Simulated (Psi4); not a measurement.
**Frequency calculation of C₂H₂F₂ (charge +1)**

The run: frequency calculation of C₂H₂F₂, charge +1, multiplicity 2, SMILES [CH2+][C](F)F. Method and program: HF/3-21G, UHF (Psi4 1.11).

The geometry was optimised with hf/3-21G.

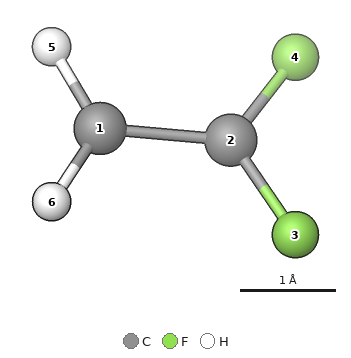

Figure 1. The input geometry (ball-and-stick view, seen at a tilt; atoms are numbered from 1 in the order of the input). Bond lengths as drawn: C–C 1.40 Å, C–F 1.28 Å and C–H 1.07 Å.

Input (run_ase.py)
```python
import numpy as np
from ase.calculators.psi4 import Psi4
from ase.io import read
from ase.vibrations import Vibrations

mol = read('c2h2f2.xyz')
calc = Psi4(atoms=mol, method='scf', basis='3-21G', memory='1600MB', num_threads=1, charge=1, multiplicity=2, label='calc', reference='uhf')
mol.calc = calc

vib = Vibrations(mol, delta=0.01)
vib.run()
vib.summary()
```

File c2h2f2.xyz
```
6
C2H2F2
C     -0.312061     0.628970    -0.251570
C      0.273232    -0.550168     0.219972
F     -0.411052    -1.524452     0.680895
F      1.535357    -0.741175     0.225076
H      0.320673     1.408662    -0.626054
H     -1.379472     0.723738    -0.226751
```

Hardware: 1 thread of Intel Xeon (Granite Rapids), 12 GiB of memory available, shared host.

Launched with:
```bash
python run_ase.py
```

What the program printed
```
gradient() will perform analytic gradient computation.

   => Loading Basis Set <=

    Name: 3-21G
    Role: ORBITAL
    Keyword: BASIS

         ---------------------------------------------------------
                                   SCF
                              UHF Reference
                        1 Threads,   1525 MiB Core
         ---------------------------------------------------------

  ==> Geometry <==

    Molecular point group: c1
    Full point group: C1

    Geometry (in Angstrom), charge = 1, multiplicity = 2:

       Center              X                  Y                   Z               Mass
    ------------   -----------------  -----------------  -----------------  -----------------
         C           -0.621797083409     1.253045177186    -0.501262438579    12.000000000000
         C           -0.036504083409     0.073907177186    -0.029720438579    12.000000000000
         F           -0.720788083409    -0.900376822814     0.431202561421    18.998403162730
         F            1.225620916591    -0.117099822814    -0.024616438579    18.998403162730
         H            0.010936916591     2.032737177186    -0.875746438579     1.007825032230
         H           -1.689208083409     1.347813177186    -0.466443438579     1.007825032230

  Running in c1 symmetry.

  Rotational constants: A =      0.36995  B =      0.34758  C =      0.17921 [cm^-1]
  Rotational constants: A =  11090.94201  B =  10420.25266  C =   5372.58021 [MHz]
  Nuclear repulsion =  118.413552375934984

  Charge       = 1
  Multiplicity = 2
  Electrons    = 31
  Nalpha       = 16
  Nbeta        = 15

  ==> Algorithm <==

  SCF Algorithm Type is DF.
  DIIS enabled.
  MOM disabled.
  Fractional occupation disabled.
  Guess Type is SAD.
  Energy threshold   = 1.00e-08
  Density threshold  = 1.00e-08
  Integral threshold = 1.00e-12

  ==> Primary Basis <==

  Basis Set: 3-21G
    Blend: 3-21G
    Number of shells: 24
    Number of basis functions: 40
    Number of Cartesian functions: 40
    Spherical Harmonics?: false
    Max angular momentum: 1

   => Loading Basis Set <=

    Name: (3-21G AUX)
    Role: JKFIT
    Keyword: DF_BASIS_SCF

  ==> Integral Setup <==

  DFHelper Memory: AOs need 0.006 GiB; user supplied 1.118 GiB.
  SCF_SUBTYPE=INCORE selected. In-core MEM_DF algorithm will be used.
  Using in-core AOs.

  ==> MemDFJK: Density-Fitted J/K Matrices <==

    J tasked:                   Yes
    K tasked:                   Yes
    wK tasked:                   No
    Memory [MiB]:              1144
    Algorithm:                 Core
    Schwarz Cutoff:           1E-12
    Mask sparsity (%):       2.0000
    Fitting Condition:        1E-10

   => Auxiliary Basis Set <=

  Basis Set: (3-21G AUX)
    Blend: DEF2-UNIVERSAL-JKFIT
    Number of shells: 112
    Number of basis functions: 404
    Number of Cartesian functions: 404
    Spherical Harmonics?: false
    Max angular momentum: 4

  Minimum eigenvalue in the overlap matrix is 1.4317792547E-02.
  Reciprocal condition number of the overlap matrix is 3.8383398679E-03.
    Using symmetric orthogonalization.

  ==> Pre-Iterations <==

  SCF Guess: Superposition of Atomic Densities via on-the-fly atomic UHF (no occupation information).

   -------------------------
    Irrep   Nso     Nmo
   -------------------------
     A         40      40
   -------------------------
    Total      40      40
   -------------------------

  ==> Iterations <==

                           Total Energy        Delta E     RMS |[F,P]|

   @DF-UHF iter SAD:  -273.64420972935238   -2.73644e+02   0.00000e+00
   @DF-UHF iter   1:  -273.79645272412608   -1.52243e-01   1.06433e-02 ADIIS/DIIS
   @DF-UHF iter   2:  -273.88232568121248   -8.58730e-02   5.14425e-03 ADIIS/DIIS
   @DF-UHF iter   3:  -273.89800928875530   -1.56836e-02   1.29867e-03 ADIIS/DIIS
   @DF-UHF iter   4:  -273.89926276046884   -1.25347e-03   3.57880e-04 ADIIS/DIIS
   @DF-UHF iter   5:  -273.89950978089757   -2.47020e-04   1.33378e-04 ADIIS/DIIS
   @DF-UHF iter   6:  -273.89955804301235   -4.82621e-05   5.75211e-05 DIIS
   @DF-UHF iter   7:  -273.89956662232720   -8.57931e-06   2.44778e-05 DIIS
   @DF-UHF iter   8:  -273.89956868619919   -2.06387e-06   8.29273e-06 DIIS
   @DF-UHF iter   9:  -273.89956893298290   -2.46784e-07   2.56731e-06 DIIS
   @DF-UHF iter  10:  -273.89956896407205   -3.10891e-08   1.09354e-06 DIIS
   @DF-UHF iter  11:  -273.89956897053997   -6.46793e-09   3.16668e-07 DIIS
   @DF-UHF iter  12:  -273.89956897089536   -3.55385e-10   1.39869e-07 DIIS
   @DF-UHF iter  13:  -273.89956897093708   -4.17231e-11   7.95979e-08 DIIS
   @DF-UHF iter  14:  -273.89956897094908   -1.19940e-11   2.64803e-08 DIIS
   @DF-UHF iter  15:  -273.89956897095055   -1.47793e-12   5.93219e-09 DIIS
  Energy and wave function converged.

  ==> Post-Iterations <==

   @Spin Contamination Metric:   4.941363875E-03
   @S^2 Expected:                7.500000000E-01
   @S^2 Observed:                7.549413639E-01
   @S   Expected:                5.000000000E-01
   @S   Observed:                5.000000000E-01

    Orbital Energies [Eh]
    ---------------------

    Alpha Occupied:

       1A    -26.553916     2A    -26.553731     3A    -11.766685
       4A    -11.548043     5A     -2.046711     6A     -1.971266
       7A     -1.415708     8A     -1.190062     9A     -1.111456
      10A     -1.085513    11A     -1.070236    12A     -0.982630
      13A     -0.964859    14A     -0.929171    15A     -0.915226
      16A     -0.738974

    Alpha Virtual:

      17A     -0.177492    18A      0.037157    19A      0.040907
      20A      0.089821    21A      0.222057    22A      0.232107
      23A      0.583388    24A      0.615960    25A      0.643084
      26A      0.675333    27A      0.688737    28A      0.825206
      29A      0.979773    30A      1.149225    31A      1.194064
      32A      1.521655    33A      1.879911    34A      2.053072
      35A      2.054237    36A      2.096343    37A      2.165861
      38A      2.196649    39A      3.885384    40A      3.961306

    Beta Occupied:

       1A    -26.550398     2A    -26.550211     3A    -11.762850
       4A    -11.531828     5A     -2.037188     6A     -1.962154
       7A     -1.348703     8A     -1.176780     9A     -1.106585
      10A     -1.050310    11A     -1.043462    12A     -0.961494
      13A     -0.941875    14A     -0.918602    15A     -0.902883

    Beta Virtual:

      16A     -0.299136    17A     -0.055281    18A      0.042332
      19A      0.058821    20A      0.108167    21A      0.230281
      22A      0.246172    23A      0.620513    24A      0.628055
      25A      0.648072    26A      0.689113    27A      0.767284
      28A      0.838370    29A      0.992567    30A      1.148385
      31A      1.206095    32A      1.548453    33A      1.898261
      34A      2.054940    35A      2.071761    36A      2.098462
      37A      2.166801    38A      2.200795    39A      3.891571
      40A      3.966139

    Final Occupation by Irrep:
              A
    DOCC [    15 ]
    SOCC [     1 ]
    NA   [    16 ]
    NB   [    15 ]

  @DF-UHF Final Energy:  -273.89956897095055

   => Energetics <=

    Nuclear Repulsion Energy =            118.4135523759349837
    One-Electron Energy =                -603.9367306273442182
    Two-Electron Energy =                 211.6236092804587088
    Total Energy =                       -273.8995689709505541

  UHF NO Occupations:
  HONO-2 :   14  A 1.9994554
  HONO-1 :   15  A 1.9986162
  HONO-0 :   16  A 1.0000000
  LUNO+0 :   17  A 0.0013838
  LUNO+1 :   18  A 0.0005446
  LUNO+2 :   19  A 0.0002856
  LUNO+3 :   20  A 0.0001409

Computation Completed

Properties will be evaluated at   0.000000,   0.000000,   0.000000 [a0]

Properties computed using the SCF density matrix

 Multipole Moments:

 ------------------------------------------------------------------------------------
     Multipole            Electronic (a.u.)      Nuclear  (a.u.)        Total (a.u.)
 ------------------------------------------------------------------------------------

 L = 1.  Multiply by 2.5417464519 to convert [e a0] to [Debye]
 Dipole X            :          1.2833184           -2.0495642           -0.7662459
 Dipole Y            :         -2.5835825            4.1290037            1.5454212
 Dipole Z            :          1.0272016           -1.6418168           -0.6146152
 Magnitude           :                                                    1.8311775

 ------------------------------------------------------------------------------------

	total time  =          0 seconds =       0.00 minutes

         ------------------------------------------------------------
                                   SCF GRAD
         ------------------------------------------------------------

  ==> Geometry <==

    Molecular point group: c1
    Full point group: C1

    Geometry (in Angstrom), charge = 1, multiplicity = 2:

       Center              X                  Y                   Z               Mass
    ------------   -----------------  -----------------  -----------------  -----------------
         C           -0.621797083409     1.253045177186    -0.501262438579    12.000000000000
         C           -0.036504083409     0.073907177186    -0.029720438579    12.000000000000
         F           -0.720788083409    -0.900376822814     0.431202561421    18.998403162730
         F            1.225620916591    -0.117099822814    -0.024616438579    18.998403162730
         H            0.010936916591     2.032737177186    -0.875746438579     1.007825032230
         H           -1.689208083409     1.347813177186    -0.466443438579     1.007825032230

  Nuclear repulsion =  118.413552375934984

  ==> Basis Set <==

  Basis Set: 3-21G
    Blend: 3-21G
    Number of shells: 24
    Number of basis functions: 40
    Number of Cartesian functions: 40
    Spherical Harmonics?: false
    Max angular momentum: 1

  ==> DFJKGrad: Density-Fitted SCF Gradients <==

    Gradient:                    1
    J tasked:                  Yes
    K tasked:                  Yes
    wK tasked:                  No
    Integrals threads:           1
    Memory [MiB]:             1144
    Schwarz Cutoff:          1E-12
    Fitting Condition:       1E-10

   => Auxiliary Basis Set <=

  Basis Set: (3-21G AUX)
    Blend: DEF2-UNIVERSAL-JKFIT
    Number of shells: 112
    Number of basis functions: 404
    Number of Cartesian functions: 404
    Spherical Harmonics?: false
    Max angular momentum: 4

  -Total Gradient:
     Atom            X                  Y                   Z
    ------   -----------------  -----------------  -----------------
       1        0.000476927633     0.000206350144    -0.000844537274
       2       -0.000180044264     0.000153775705     0.000078388293
       3       -0.000055172531    -0.000095612272     0.000010297681
       4       -0.000083584915     0.000069542604     0.000056406476
       5        0.000135854896    -0.000035774566     0.000211880748
       6       -0.000293980819    -0.000298281616     0.000487564076

	total time  =          0 seconds =       0.00 minutes
```

Standard output
```
---------------------
  #    meV     cm^-1
---------------------
  0    0.9i      6.9i
  1    0.7i      5.5i
  2    0.0i      0.3i
  3    0.0       0.1
  4    0.0       0.3
  5    0.5       4.2
  6   52.0     419.7
  7   53.9     435.0
  8   73.5     592.8
  9   85.5     689.5
 10  124.3    1002.3
 11  125.9    1015.4
 12  140.2    1130.5
 13  197.2    1590.3
 14  205.3    1656.0
 15  208.6    1682.6
 16  412.3    3325.1
 17  428.3    3454.2
---------------------
Zero-point energy: 1.054 eV
```

Results in brief

```tsv
quantity	value
outcome	converged
total energy	−273.899574 hartree
basis functions	40
⟨S²⟩	0.755
wall time	21 s
peak memory	0.26 GiB
```
